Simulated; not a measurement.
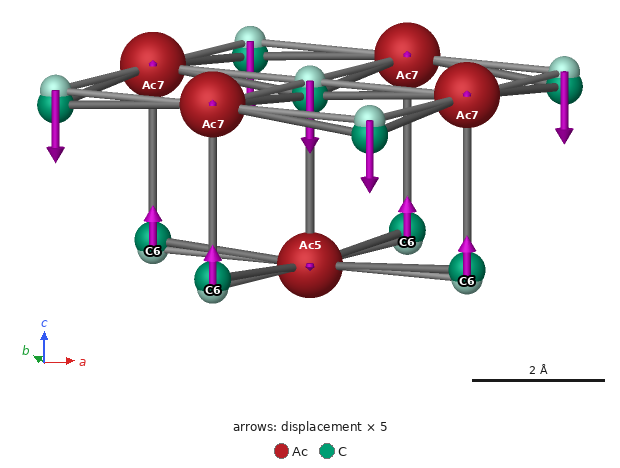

This is a relaxation of a slab of composition AcC (cut from the Fm-3m phase). The starting structure is drawn faded, the final one solid; purple arrows show the displacements, magnified 5 times.

The picture is a ball-and-stick view of the atoms within 4.2 Å of the atom that moves most (axes of the 2 × 2 repeat of the cell, outlined in the plane, without the vacuum), seen slightly off an axis.

The slab is the (1 0 0) face of AcC.

These are results of DFT PBE, scalar-relativistic, plane waves, PAW, not measurements.

Input
```yaml
crystal:
  lattice:
    - [3.9874582609, 0.0, 0.0]
    - [0.0, 3.9874582609, 0.0]
    - [0.0, 0.0, 23.458676328]
  atoms:
    - { symbol: Ac, position: [0.0, 0.0, 0.3197111335] }
    - { symbol: C, position: [0.5, 0.5, 0.3197111335] }
    - { symbol: Ac, position: [0.5, 0.5, 0.4399037112] }
    - { symbol: C, position: [0.0, 0.0, 0.4399037112] }
    - { symbol: Ac, position: [0.0, 0.0, 0.5600962888] }
    - { symbol: C, position: [0.5, 0.5, 0.5600962888] }
    - { symbol: Ac, position: [0.5, 0.5, 0.6802888665] }
    - { symbol: C, position: [0.0, 0.0, 0.6802888665] }
basis:
  ecutwfc: 600
  ecutrho_ratio: 5
kpoints:
  mp_grid: { grid: [9, 9, 1] }
hamiltonian:
  xc: pbe
scf:
  occupations: { method: gaussian, width: 0.1 }
output:
  forces: true
  eigenvalues: true
  write_density: true
  write_potential: true
  elf: true
  volumetric_format: npy
relax:
  adjacent_minimum: "off"
  f_tol: 0.02
  max_steps: 60
efield:
  axis: 3
  dipole_correction: true
  ramp_width: 0.04
```

Launched with:
```bash
dft run input.yaml --threads 2 --pin off --max-ram 4096MiB --backend cpu --events-out ev --progress --plain --runs-dir out
```

### What happened in the run?

The largest moves relative to the structure's centre, 0.23 Å, are those of C2 and C8. C8 goes along the normal (−c). By element the largest moves are C 0.23 Å, Ac 0.02 Å. The lattice vectors keep their values. Among the contacts that change: Ac5–C8 2.820 → 2.617 Å, C6–Ac7 2.820 → 2.703 Å, Ac7–C8 2.820 → 2.830 Å, Ac5–C6 2.820 → 2.824 Å. Bond angles that change, for instance: Ac7–C8–Ac7 180.0° → 170.1°, Ac5–C8–Ac7 90.0° → 94.9°. After 5 accepted moves (6 points after the start) the energy has fallen by 0.164 eV per cell of the calculation. Largest force component: 0.46 eV/Å at the start, 0.0048 eV/Å at the end. The line search rejected the trial step at point 2 of the run, counted from 0.

Time and hardware: the PBE relaxation behind this (8 atoms in its input) took 4.1 min (wall time) on 2 threads of Arm Neoverse V2, with a peak memory of 1.5 GiB. The host was shared with other jobs. The program was a development build.
